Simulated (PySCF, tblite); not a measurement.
**C₅H₉BrCl radical: geometry, infrared bands and EPR parameters**

Aim: predict the infrared bands and EPR parameters of C₅H₉BrCl radical (`CC[C@](C)(Cl)[CH]Br`).

Computed with tblite 0.8.0 and PySCF 2.14.0, with density-fitted response routines of our own, on a single molecule in the gas phase. Atoms are numbered from 0 throughout.

## Step 1: Starting geometry

16 atoms, charge 0, multiplicity 2; geometry from: force field or distance geometry start.

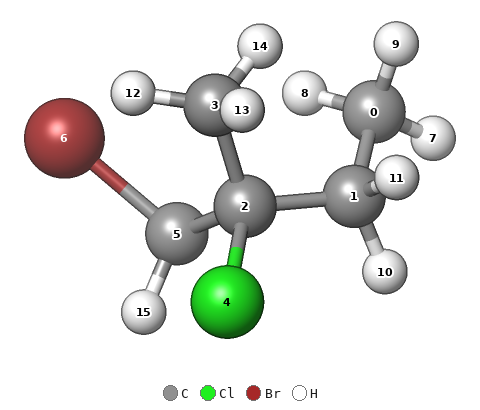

The starting geometry (carbon grey, chlorine green, bromine red, hydrogen white), atoms numbered; sticks join atoms by distance.

## Step 2: Relaxing the molecule with GFN2-xTB

Job settings and geometry (Å):

```
{"job": {"kind": "relax", "xc": "GFN2-xTB", "basis": "xTB"}, "charge": 0, "multiplicity": 2}
C      1.676900    -0.526500    -0.405600
C      0.889600     0.010800     0.768200
C     -0.577200     0.099500     0.514200
C     -0.757600     1.053700    -0.669600
Cl    -1.443100     0.839200     1.894600
C     -1.219000    -1.246100     0.266100
Br    -2.242500    -1.174700    -1.382800
H      2.484600    -1.162200    -0.005100
H      1.040600    -1.154900    -1.072200
H      2.044700     0.325400    -0.985700
H      1.088000    -0.544000     1.721200
H      1.240000     1.056200     0.953900
H     -1.723900     0.954700    -1.158700
H     -0.703700     2.067000    -0.240200
H      0.122200     0.938600    -1.303900
H     -1.927300    -1.527700     1.094300
```

Command:

```console
$ OMP_NUM_THREADS=1 python probes_run.py task.json out
```

The driver reads the jobs from task.json and runs them one after another.

The log of the run:

```text
step      E/eV     max force
  0    -648.42711    2.279
  1    -648.72289    1.881
  2    -648.96939    1.257
  3    -649.14197    0.947
  4    -649.23773    0.601
  5    -649.28329    0.468
  6    -649.31039    0.361
  7    -649.33362    0.427
  8    -649.35731    0.470
  9    -649.38363    0.450
 10    -649.40946    0.339
 11    -649.43129    0.394
 12    -649.45028    0.406
 13    -649.46789    0.402
 14    -649.48415    0.342
 15    -649.49705    0.252
 16    -649.50538    0.210
 17    -649.51226    0.196
 18    -649.51947    0.219
 19    -649.52628    0.187
 20    -649.53211    0.180
 21    -649.53685    0.180
 22    -649.54121    0.182
 23    -649.54552    0.132
 24    -649.54919    0.253
 25    -649.55219    0.131
 26    -649.55562    0.180
 27    -649.56231    0.209
 28    -649.56643    0.161
 29    -649.57149    0.184
 30    -649.57527    0.204
 31    -649.58000    0.237
 32    -649.58561    0.232
 33    -649.59227    0.185
 34    -649.59822    0.147
 35    -649.60278    0.158
 36    -649.60642    0.143
 37    -649.61051    0.183
 38    -649.61532    0.208
 39    -649.61749    0.351
 40    -649.62379    0.196
 41    -649.62719    0.138
 42    -649.63176    0.129
 43    -649.63394    0.158
 44    -649.63733    0.144
 45    -649.63969    0.123
 46    -649.64140    0.090
 47    -649.64233    0.077
 48    -649.64327    0.080
 49    -649.64428    0.079
 50    -649.64544    0.089
 51    -649.64660    0.084
 52    -649.64774    0.079
 53    -649.64881    0.069
 54    -649.64977    0.072
 55    -649.65054    0.060
 56    -649.65117    0.056
 57    -649.65173    0.063
 58    -649.65235    0.065
 59    -649.65307    0.073
 60    -649.65377    0.054
 61    -649.65430    0.048
 62    -649.65468    0.051
 63    -649.65504    0.049
 64    -649.65549    0.054
 65    -649.65592    0.056
 66    -649.65627    0.046
 67    -649.65653    0.034
 68    -649.65674    0.035
 69    -649.65689    0.028
 70    -649.65700    0.024
 71    -649.65709    0.028
 72    -649.65719    0.029
 73    -649.65731    0.028
 74    -649.65745    0.029
 75    -649.65758    0.025
 76    -649.65768    0.017
 77    -649.65775    0.015
 78    -649.65780    0.016
 79    -649.65786    0.021
 80    -649.65793    0.021
 81    -649.65799    0.015
 82    -649.65803    0.015
 83    -649.65806    0.014
 84    -649.65810    0.016
 85    -649.65815    0.019
 86    -649.65820    0.016
 87    -649.65822    0.014
 88    -649.65824    0.012
 89    -649.65826    0.009
```

The steps of the relaxation: (not every step is listed)

```csv
step,energy from step 0 (eV),largest force (eV/Å)
0,0.0000,2.2786
1,-0.2958,1.8810
2,-0.5423,1.2568
3,-0.7149,0.9469
4,-0.8106,0.6014
5,-0.8562,0.4680
6,-0.8833,0.3611
7,-0.9065,0.4274
8,-0.9302,0.4703
15,-1.0699,0.2524
22,-1.1141,0.1820
29,-1.1444,0.1839
36,-1.1793,0.1433
43,-1.2068,0.1585
50,-1.2183,0.0892
57,-1.2246,0.0628
64,-1.2284,0.0540
71,-1.2300,0.0279
78,-1.2307,0.0164
84,-1.2310,0.0158
85,-1.2310,0.0190
86,-1.2311,0.0158
87,-1.2311,0.0139
88,-1.2311,0.0122
89,-1.2312,0.0094
```

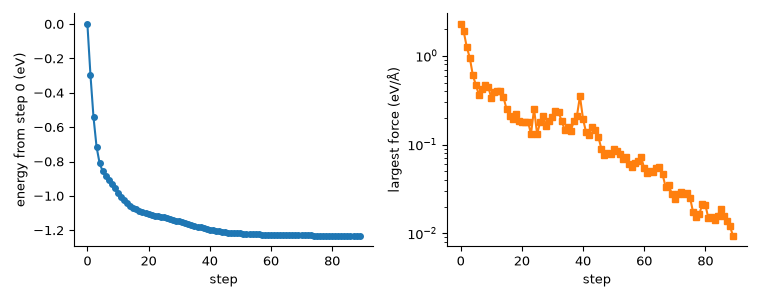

Energy and force, step by step.

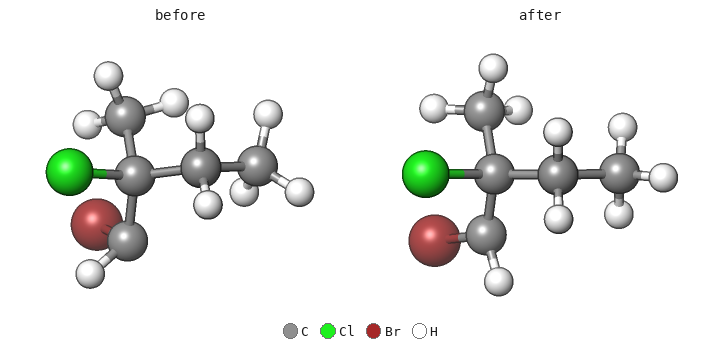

Before and after, at one scale.

Close pairs (by a distance rule), those that changed most:

```csv
bond,before (Å),after (Å),change (Å)
C2–Cl4,1.790,1.909,+0.120
C5–Br6,1.942,1.853,-0.089
C2–C5,1.511,1.447,-0.065
C5–H15,1.126,1.077,-0.049
C1–C2,1.491,1.529,+0.038
C1–H10,1.120,1.092,-0.029
C0–H8,1.115,1.088,-0.028
C1–H11,1.118,1.091,-0.028
```

The end geometry stands in the next job.

## Step 3: Vibrational analysis with GFN2-xTB

Job settings and geometry (Å):

```
{"job": {"kind": "ir", "xc": "GFN2-xTB", "basis": "xTB"}, "charge": 0, "multiplicity": 2}
C      1.721483    -0.568900    -0.257822
C      0.809334    -0.024561     0.837752
C     -0.623585     0.177262     0.344609
C     -0.759068     1.232655    -0.734038
Cl    -1.541058     0.887995     1.860942
C     -1.267751    -1.085803     0.057460
Br    -2.704090    -1.242551    -1.102366
H      2.708427    -0.768149     0.151765
H      1.322133    -1.495408    -0.664305
H      1.828442     0.146978    -1.067792
H      0.797697    -0.719590     1.679427
H      1.194695     0.930208     1.197225
H     -1.803258     1.495182    -0.885576
H     -0.215066     2.130211    -0.452240
H     -0.360873     0.852309    -1.672680
H     -1.115061    -1.938892     0.696229
```

The log of the run:

```text
mode    cm-1     km/mol
  1      49.5      1.07
  2      98.5      0.65
  3     157.9      2.16
  4     164.4      0.21
  5     224.8      0.21
  6     244.8      1.94
  7     265.8      5.37
  8     313.4      1.33
  9     314.7      9.61
 10     342.1      1.40
 11     445.5      3.25
 12     492.2     11.82
 13     543.1     28.82
 14     717.8      1.56
 15     818.4      5.95
 16     833.1      5.57
 17     972.7      5.27
 18    1034.4     14.19
 19    1045.1     15.19
 20    1064.8      6.58
 21    1094.5      9.78
 22    1162.0     11.95
 23    1219.5      3.67
 24    1257.7     20.74
 25    1306.4      1.54
 26    1322.5      1.65
 27    1402.3     21.00
 28    1409.5      4.36
 29    1471.9     15.15
 30    1478.9      3.61
 31    1490.6      5.37
 32    1497.1      5.91
 33    1505.1      1.62
 34    2983.7     15.74
 35    2998.0     15.13
 36    3025.9     11.12
 37    3036.7     30.79
 38    3043.6     12.94
 39    3045.5     32.63
 40    3049.3     10.26
 41    3053.8     20.54
 42    3099.1      7.34
```

The strongest bands and the atoms that carry them (share of the mass-weighted mode):

```csv
cm⁻¹,km/mol,atoms
543,28.8,"C2 53 %, C5 10 %"
1045,15.2,"H14 25 %, C3 12 %, H12 11 %"
1258,20.7,"H15 39 %, C2 27 %, C5 13 %"
1402,21.0,"H14 29 %, H12 27 %, H13 24 %, C3 19 %"
2984,15.7,"H10 80 %, H11 11 %"
3037,30.8,H8 90 %
3046,32.6,H7 77 %
3054,20.5,H9 84 %
```

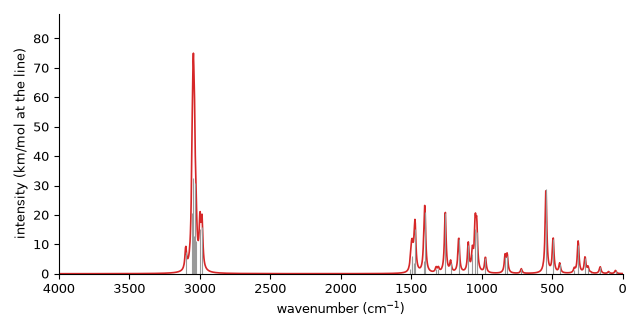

The infrared spectrum from these modes, unscaled. Lines are broadened to a width of 14 cm⁻¹ (Lorentzian).

## Step 4: EPR parameters: B3LYP/def2-TZVP-core+pcH-1

Same as in step 3 but for these lines:

```diff
@@ -1,2 +1,2 @@
-{"job": {"kind": "ir", "xc": "GFN2-xTB", "basis": "xTB"}, "charge": 0, "multiplicity": 2}
+{"job": {"kind": "epr", "basis": "pcH-1"}, "charge": 0, "multiplicity": 2}
 C      1.721483    -0.568900    -0.257822
```

Level: UKS B3LYP, def2-TZVP-core on Br, pcH-1 on C Cl H, non-relativistic, mean-field spin-orbit, GIAO.

The log of the run:

```text
UKS, coarse grid
  cycle   1  E = -3230.23903070  |g| = 1.60e+00
  cycle   2  E = -3230.22643219  |g| = 6.79e-01
  cycle   3  E = -3230.28598344  |g| = 3.69e-01
  cycle   4  E = -3230.32947679  |g| = 6.65e-02
  cycle   5  E = -3230.33113622  |g| = 2.66e-02
  cycle   6  E = -3230.33148813  |g| = 5.19e-03
  cycle   7  E = -3230.33150699  |g| = 1.97e-03
  cycle   8  E = -3230.33150794  |g| = 1.09e-03
  cycle   9  E = -3230.33151128  |g| = 4.11e-04
UKS, final grid
  cycle   1  E = -3230.33150919  |g| = 2.68e-04
  cycle   2  E = -3230.33150917  |g| = 3.64e-04
  cycle   3  E = -3230.33150922  |g| = 5.19e-05
  cycle   4  E = -3230.33150923  |g| = 3.95e-05
  cycle   5  E = -3230.33150923  |g| = 1.02e-05
E = -3230.33150923 Eh   <S^2> = 0.7558 (exact 0.7500)
g shifts (ppm)      1          2          3
  rmc          -207       -207       -207
  gc            -12         33         46
  oz_so       -2027      19967      28400
  total       -2246      19794      28239
hyperfine (MHz)  atom isotope    a_iso     a_fc   dipolar eigenvalues
    0   13C       6.20       6.19     -1.21     -0.83      2.04
    1   13C      11.33      11.37     -1.53     -1.30      2.83
    2   13C       0.16       0.33     -4.23      0.13      4.10
    3   13C       3.59       3.59     -1.15     -0.85      1.99
    4  35Cl      37.33      36.27    -30.41    -28.77     59.19
    5   13C     111.46     108.60    -75.04    -73.63    148.66
    6  79Br       9.03      14.86   -144.25    -83.24    227.49
    7    1H       0.70       0.70     -1.27     -1.06      2.33
    8    1H       2.60       2.62     -4.81     -2.66      7.47
    9    1H       0.36       0.35     -1.69     -1.50      3.19
   10    1H      -1.38      -1.37     -3.16     -2.33      5.49
   11    1H       0.75       0.75     -1.95     -1.11      3.06
   12    1H      -1.10      -1.12     -2.53     -1.93      4.47
   13    1H      -0.12      -0.14     -1.59     -1.21      2.79
   14    1H      -1.16      -1.18     -3.05     -2.62      5.68
   15    1H     -50.95     -51.50    -33.52     -2.93     36.45
```

It took 5.2 min on 1 thread of Arm Neoverse V1, shared host; peak memory 1.5 GiB.

Principal g values 2.00007, 2.02211, 2.03056; g(iso) = 2.01758, against 2.00232 for a free electron.

Hyperfine couplings; where a row names several nuclei, a(iso) is their mean (it holds for fast rotation or exchange) and the dipolar term the largest among them:

```csv
nuclei,isotope,a(iso) (MHz),"a(iso) (G, at g = 2.0023)",largest dipolar term (MHz)
C5,13C,111.5,39.8,148.7
H15,1H,-51.0,-18.2,36.5
Cl4,35Cl,37.3,13.3,59.2
C1,13C,11.3,4.0,2.8
Br6,79Br,9.0,3.2,227.5
C0,13C,6.2,2.2,2.0
C3,13C,3.6,1.3,2.0
H10,1H,-1.4,-0.5,5.5
"H7, H8, H9",1H,1.2,0.4,7.5
"H12, H13, H14",1H,-0.8,-0.3,5.7
H11,1H,0.8,0.3,3.1
C2,13C,0.2,0.1,-4.2
```

Mulliken spin populations:

C0 0.00; C1 0.01; C2 -0.06; C3 0.00; Cl4 0.15; C5 0.86; Br6 0.08; H7 0.00; H8 0.00; H9 0.00; H10 0.00; H11 0.00; H12 0.00; H13 0.00; H14 0.00; H15 -0.04

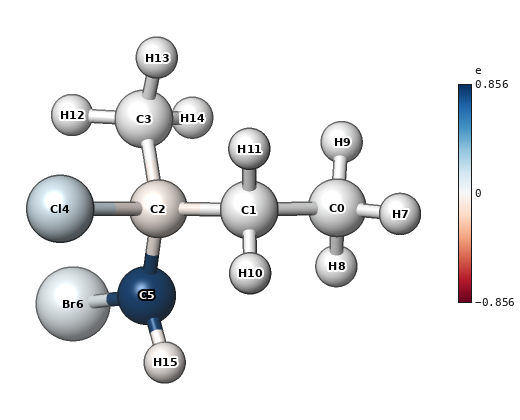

Mulliken spin populations, as colours on the atoms.

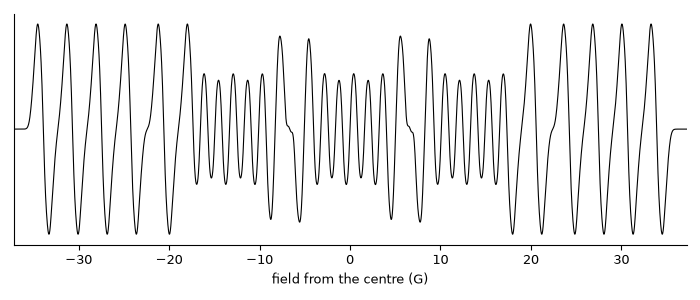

First-order isotropic spectrum (first derivative, main isotopes with spin only, couplings over 0.8 MHz, Gaussian width 0.3 G; couplings of the frozen geometry, rotation of groups not averaged beyond the rows shown).

The fields below are evaluated on a grid from the run's orbitals.

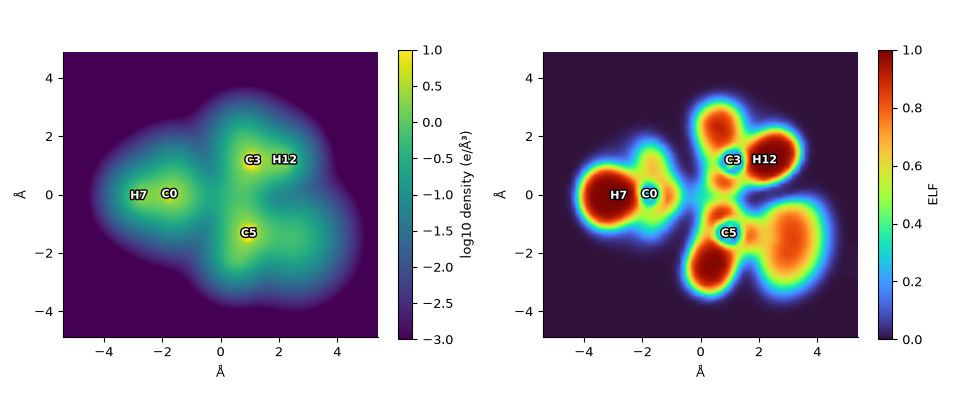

Density (left) and ELF (right) in a plane through or near 5 of the atoms.

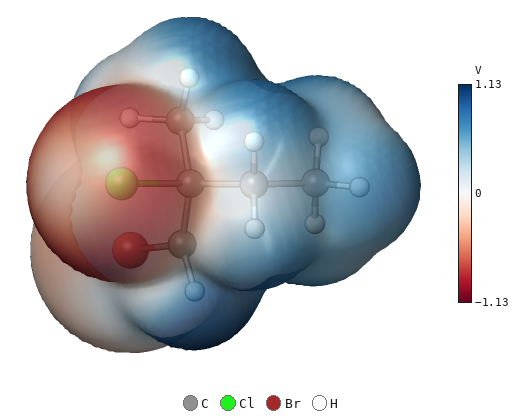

The potential that a unit positive charge feels on the 0.002 e/bohr³ surface, from -0.89 V near Cl4 to 1.13 V near H15.

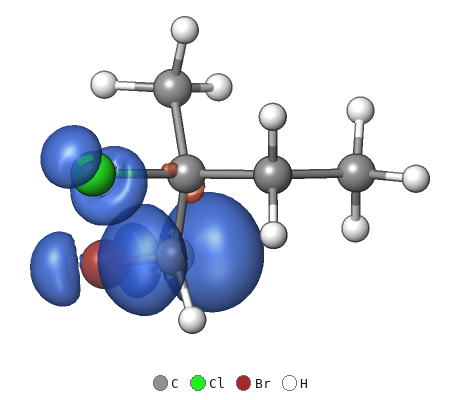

Spin density at ±0.04 e/Å³ (alpha excess blue, beta excess red).

## Step 5: Outcome

| quantity | value |
| --- | --- |
| strongest single infrared mode (GFN2-xTB) | 3046 cm⁻¹, 33 km/mol |
| zero-point energy (GFN2-xTB) | 78.8 kcal/mol |
| g(iso) (B3LYP) | 2.01758 |
| ⟨S²⟩ | 0.756 (exact 0.75) |
| largest a(iso) (averaged by class) | 13C on C5, 111.5 MHz |
| potential on the surface of density 0.002 e/bohr³, 1st and 99th percentile | -0.89 V and 1.13 V |

What this shows: Over 89 steps the energy fell by 1.231 eV; of the close pairs, C2–Cl4 changed most, 1.790 to 1.909 Å. No mode is imaginary among the 42: a minimum at this level. GFN2-xTB is a fitted tight-binding method: band positions and strengths are rough. Its intensities can rank the bands wrongly. C5 carries the largest spin population, 0.86 e. The isotropic g lies 15.3 ppt above the free-electron value. The hyperfine terms hold no scalar relativity, which the heavier nuclei need.
